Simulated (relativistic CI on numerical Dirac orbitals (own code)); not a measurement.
```
atom Cr  Z=24  charge=2  electrons=22
nucleus A=52  rms_radius_fm=3.6452
hamiltonian dirac-coulomb  breit=on  qed=on  c_scale=1
orbitals kli  potential=per-configuration
slater_scale 0.8
correlation none
mixing on
configurations
  [Ar] 3d4
  [He] 2s2 2p5 3s2 3p6 3d5
end
absorption L2,3 T=300 lorentz=0.4 gauss=0.3
crystal_field Oh 10Dq=8600
```

Launched with (the task file carries these settings):
```bash
python run_levels.py task.json out
```

Multiplet model: relativistic Dirac–Coulomb–Breit theory, one configuration a step, Slater integrals scaled by 0.8, 300 K, Voigt broadening (Lorentzian 0.4 eV, Gaussian 0.3 eV full widths), computed with a radial Dirac CI code. Dichroism is for the ground state at zero temperature, magnetised by an exchange field of 10 meV on Sz.

The L₂,₃ X-ray absorption spectrum that results:

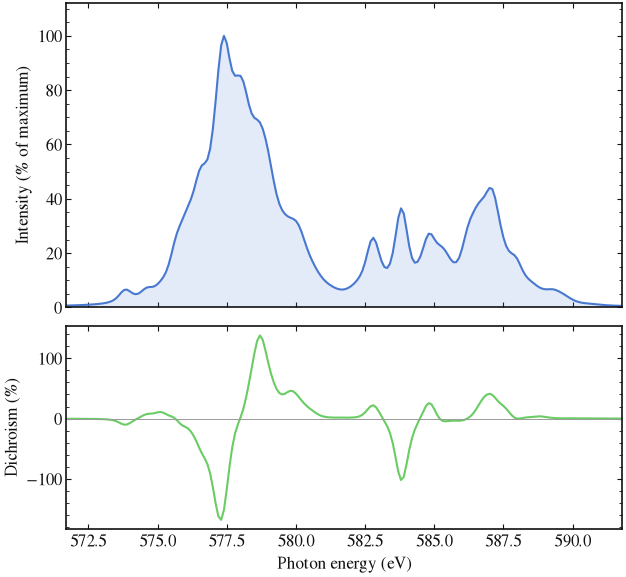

The main maxima lie at 577.4 eV (100), 582.8 eV (26), 583.8 eV (36), 584.8 eV (27) and 587.0 eV (44), heights in % of the largest; the centroid is at 580.6 eV. The ground state has S = 2.00. The circular dichroism (Δm = −1 less Δm = +1) is largest at 577.3 eV, −168 % of the isotropic maximum. The magnetised ground state has ⟨Lz⟩ = 0.10 and ⟨Sz⟩ = −2.00.

Caveat: free-ion energies, so absolute edge positions are off by a few eV from solids.
